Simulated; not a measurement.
**Run report: TmAs, single-point calculation**

- system: TmAs (Fm-3m, 2 atoms in the cell)
- method: DFT, LDA, plane waves, PAW, Ueff = 4 eV on Tm f

The structure was built on a prototype by a generator; it need not be a known phase.

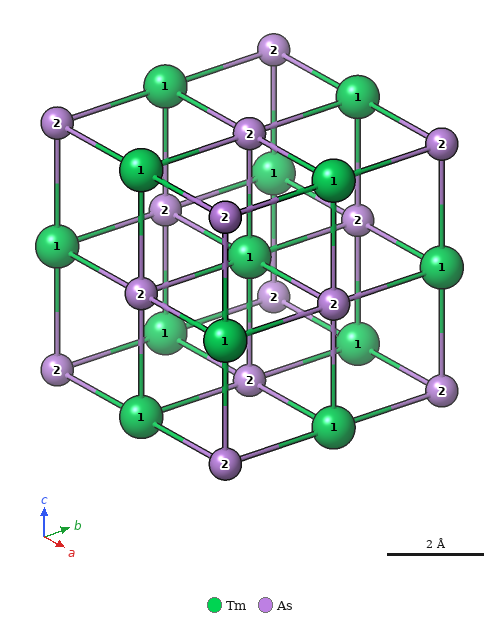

Figure 1. The structure (ball-and-stick view of the cell 4 times as large as that of the calculation, set on its symmetry axes, seen at an oblique angle; atoms are numbered from 1 in the order of the input). An atom can appear more than once, as a periodic image. Near neighbours in the periodic cell (some may lie outside the picture): Tm has 6 As at 2.86 Å; As has 6 Tm at 2.86 Å.

## Input
```yaml
crystal:
  lattice:
    - [0.0, 2.8554997934, 2.8554997934]
    - [2.8554997934, 0.0, 2.8554997934]
    - [2.8554997934, 2.8554997934, 0.0]
  atoms:
    - { symbol: Tm, position: [0.5, 0.5, 0.5], spin: 2.0 }
    - { symbol: As, position: [0.0, 0.0, 0.0] }
basis:
  ecutwfc: 420
  ecutrho_ratio: 4
kpoints:
  mp_grid: { grid: [8, 8, 8] }
hamiltonian:
  xc: lda
  hubbard: { sites: [{ species: Tm, l: f, u_eff: 4.0 }] }
scf:
  max_iter: 75
output:
  forces: true
  stress: true
magnetization:
  spin_polarized: true
```

Hardware: 4 threads of Arm Neoverse V2, 112 GiB of memory available, shared host.

Run as:
```bash
dft run input.yaml --threads 4 --pin off --max-ram 9216MiB --backend cpu --events-out ev --progress --plain --runs-dir out
```

## The program's output
```
Error: YAML parse error: `scf.occupations.method` is required: fixed only where the cell keeps a band gap throughout the run, explicit beside scf.occupations.values (under evaluate: without them), else a smearing such as fermi_dirac (scf.occupations.width is optional; its entry in the input reference gives the default)
```

## What the run reported

| quantity | value |
| --- | --- |
| outcome | refused by the program |
| space group (tolerance 0.01 Å) | Fm-3m (225) |

A setting was made wrong on purpose: no occupation method (`scf.occupations`). The program refused the input: “YAML parse error: `scf.occupations.method` is required: fixed only where the cell keeps a band gap throughout the run, explicit beside scf.occupations.values (under evaluate: without them), else a smearing such as fermi_dirac (scf.occupations.width is optional; its entry in the input reference gives the default)”

Run time: the run behind this (2 atoms in its input) lasted 0.02 s of wall time on 4 threads of Arm Neoverse V2. The machine was shared with other jobs. The program was a development build.
